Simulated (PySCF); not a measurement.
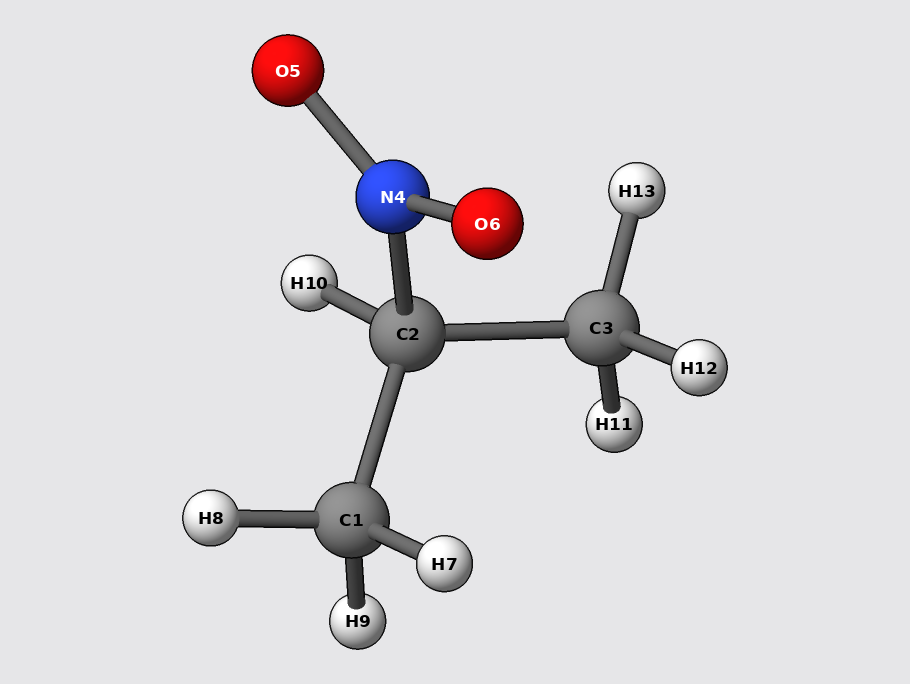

The questions are on Mulliken charges. The computed structure is the end point of a PBE0-D3(BJ)/def2-SVP optimisation. No frequency run is at hand to confirm it as a minimum. Method: PBE0/pcSseg-1 in acetone (IEF-PCM) (PySCF 2.14.0).

Give the Mulliken charges atom by atom.

```
atom  value (e)
  C1      −0.23
  C2      −0.16
  C3      −0.23
  N4       0.32
  O5      −0.34
  O6      −0.35
  H7       0.13
  H8       0.14
  H9       0.15
 H10       0.15
 H11       0.15
 H12       0.13
 H13       0.14
```

Mulliken values depend strongly on the basis set and can even reverse the polarity of a bond.

Timing: the PBE0/pcSseg-1 NMR shielding run behind this (13 atoms in its input) took 22 s of wall time on one thread of Intel Xeon Platinum 8259CL, with a peak memory of 0.78 GiB. The host was shared with other jobs.
